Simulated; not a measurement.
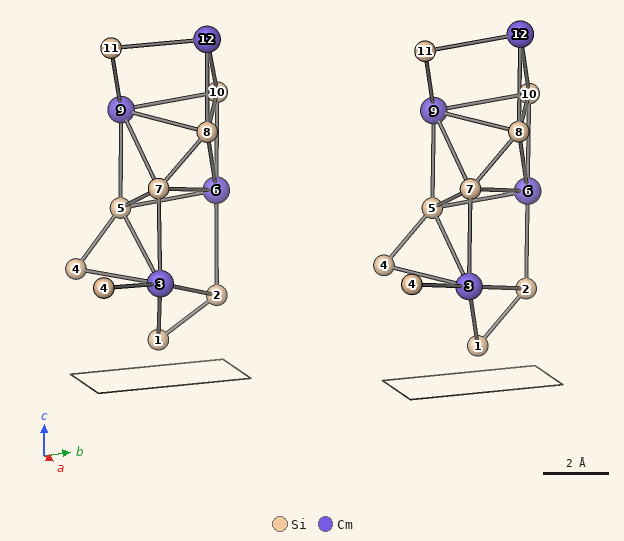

Two geometries of a slab of composition CmSi$_{2}$ (cut from the P6/mmm phase), drawn at one scale. One is the start of a relaxation, the other its converged end. A ball-and-stick model of the cell of the calculation, outlined in the plane, without the vacuum, seen slightly off an axis.

Theory: DFT PBE, scalar-relativistic, plane waves, PAW. Settings: plane-wave cutoff 420 eV; k-point mesh 9 × 7 × 1; occupations gaussian; smearing width 0.1 eV; collinear spin; dipole correction; atoms relaxed in a fixed cell; force threshold 0.02 eV/Å; at most 60 steps.

Which one is relaxed?

Answer. The left one is the relaxed one. The slab is the (1 0 1) face of CmSi2. Over 4 geometry steps the energy falls by 0.267 eV per cell of the calculation. The largest force component goes from 1 to 0.019 eV/Å. Si1 moves most relative to the structure's centre: 0.31 Å at 50° to the normal (+c side). By element the largest moves are Si 0.31 Å, Cm 0.17 Å. The cell doesn't change. Some distances before and after: Si2–Cm6 3.080 → 3.322 Å, Si1–Cm3 3.080 → 2.935 Å, Si4–Cm6 3.080 → 3.214 Å, Si10–Cm12 3.080 → 2.947 Å. Bond angles that change, for instance: Si10–Si11–Cm12 139.5° → 132.5°, Si8–Cm12–Si11 80.9° → 86.8°, Si10–Cm12–Si11 97.6° → 102.8°. The run may lie on a higher electronic state than the lowest, so the end point isn't shown to be the ground-state structure.

The PBE relaxation behind this (12 atoms in its input) took 15 min of wall time on 4 threads of Arm Neoverse N1, with a peak memory of 2.8 GiB. Command: `dft run input.yaml --threads 4 --pin off --max-ram 7168MiB --backend cpu --events-out ev --progress --plain --runs-dir out`. The host was shared, and the program was a development build.
